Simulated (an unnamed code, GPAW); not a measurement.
# Rh chain with a Se atom bridging one bond: current against bias, fitted and tested on a withheld row

System: Rh chain with a Se atom bridging one bond, 16 Rh and 1 Se in the cell. Cell as run: a = 9.000, b = 9.000, c = 37.000 Å, angles 90.0, 90.0, 90.0°, 17 atoms.

Method: unnamed-code plane waves; relaxation of the junction with the lead ends held; PAW set soft_1; GPAW LCAO, PAW setups; Landauer transmission from Green's functions with principal layers (ASE), zero bias (GPAW 26.7.0). Settings shared by all rows: DZP basis, PBE, grid spacing 0.2 Å, smearing width 0.1 eV, energies (-2, 2, 0.025) eV, broadening 0.0001 eV, 1×1×2 SCF mesh, 10 k-points along the leads, period 11.5 Å, temperature 300 K. The run had no spin polarisation, so a magnetic state, which chains and small molecules with open shells often have, wasn't tested. The currents use the zero-bias T(E) throughout, which holds only while the bias is small against the distance to the nearest feature.

Current through one cell, from the zero-bias transmission. not self-consistent under bias; the bias window is split evenly.

Results; the value marked ? is withheld:

| bias (V) | current (μA) |
| --- | --- |
| 0.1 | 12.9 |
| 0.2 | 25.7 |
| 0.5 | 64.6 |
| 1 | ? |
| 1.5 | 170.8 |
| 2 | 217.7 |

**Question.** Choose a law, fit it, and give the withheld current (bias = 1 V).

**Law.** With a transmission fixed at zero bias and a window split evenly, the current is odd in the bias: the first term is the conductance and the next ones follow the change of the transmission across the window. In symbols, I = c1 V + c3 V³ + c5 V⁵, with current in μA.

**Fit.** Least squares on 5 rows gives c1 = 131.201, c3 = -10.412 and c5 = 1.206.

| bias (V) | computed | fit | computed − fit |
| --- | --- | --- | --- |
| 0.1 | 12.9 | 13.11 | -0.21 |
| 0.2 | 25.7 | 26.16 | -0.46 |
| 0.5 | 64.6 | 64.34 | 0.26 |
| 1.5 | 170.8 | 170.82 | -0.02 |
| 2 | 217.7 | 217.70 | 0.00 |

In this fit the linear term is a conductance of 1.69 G₀ (G₀ = 77.48 μS).

**Prediction.** At bias = 1 V the law predicts 121.99 μA. The computed value is 122.8 μA, 0.81 above the prediction (0.7 % of it). The row lies between fitted rows, so this is an interpolation. The miss is 3.2 times the rms residual of the fit, 0.25.

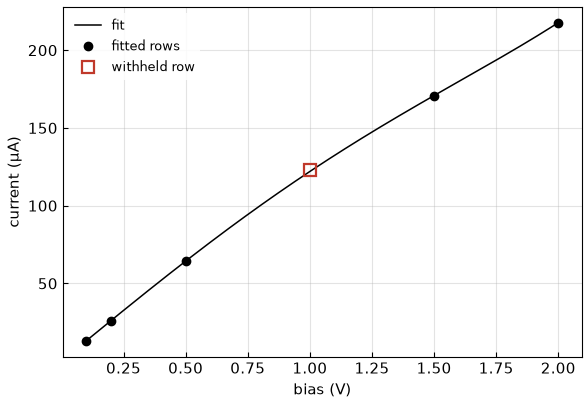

The rows, the fitted law and the withheld row.

The run (GPAW, transmission, PBE, LCAO, Rh16Se, 17 atoms, k-mesh 1×1×2, basis dzp, transverse mesh 1×1) took 5.5 min on 1 thread of Arm Neoverse V1, shared host.

[Hosts, paths, dates, database ids (printed as entryN), source tags and the programs' standing remarks are cut or masked in the printed files.]
